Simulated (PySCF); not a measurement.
The calculation's input:

```
{"job": {"kind": "uv", "xc": "PBE0", "basis": "def2-SVPD", "nstates": 8, "ntriplets": 3}, "charge": 0, "multiplicity": 1}
C     -1.745515     0.815123    -0.044261
C     -1.504461    -0.596691    -0.443740
C     -0.384526    -1.275885    -0.233800
Ge     1.233039    -0.585580     0.656447
Cl     2.674561    -2.135328     0.613612
C      2.116404     0.993077    -0.264844
O      1.814041     2.133691    -0.071211
H     -2.589298     0.869235     0.643093
H     -0.866933     1.244183     0.434303
H     -1.998412     1.412138    -0.919910
H     -2.335364    -1.080916    -0.947323
H     -0.308484    -2.300036    -0.576162
H      0.974529    -0.229974     2.119123
H      2.919740     0.736490    -0.987493
```

Command:

```sh
OMP_NUM_THREADS=1 python probes_run.py task.json out
```

Geometry: GFN2-xTB.

Method: PBE0/def2-SVPD, SCF density, gas phase in PySCF 2.14.0.

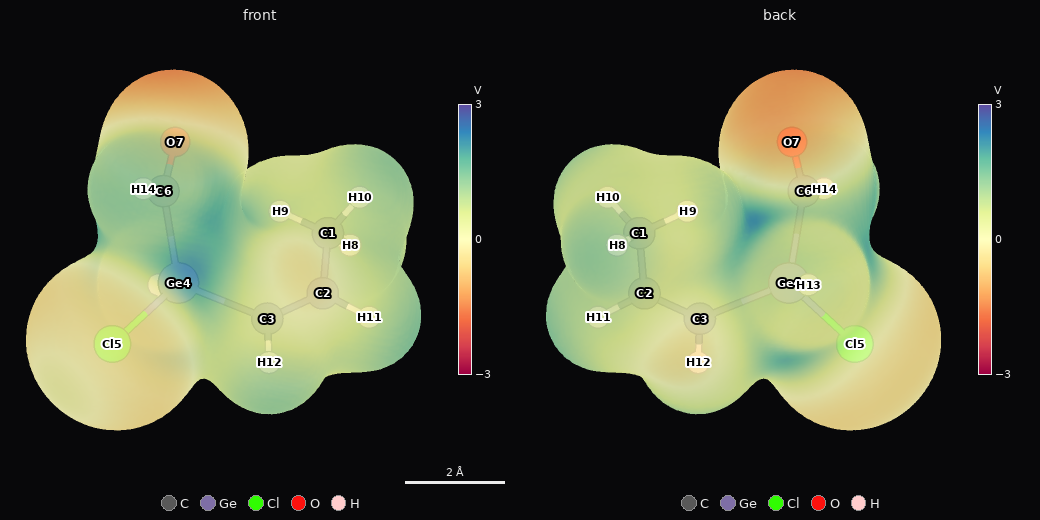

C4H7ClGeO. The electrostatic potential painted on the density surface at 0.004 e/bohr³, seen from the front and from behind; red is negative and blue positive.

Where is the surface potential most negative and most positive?

Answer. The most negative region (about −1.4 V) lies over O7, the most positive (about +2.1 V) over Ge4. Cl5 shows a σ-hole: about +0.2 V at the tip opposite its bond, against about −0.4 V on its flanks. O7 is a likely acceptor of a hydrogen bond.

What dipole moment does the calculation give?

Answer. Its dipole moment is 2.23 D.

The TDDFT PBE0/def2-SVPD run behind this (14 atoms in its input) took 52 s (wall time) on one thread of Arm Neoverse V2, with a peak memory of 0.87 GiB. The host was shared, so the time is rough.
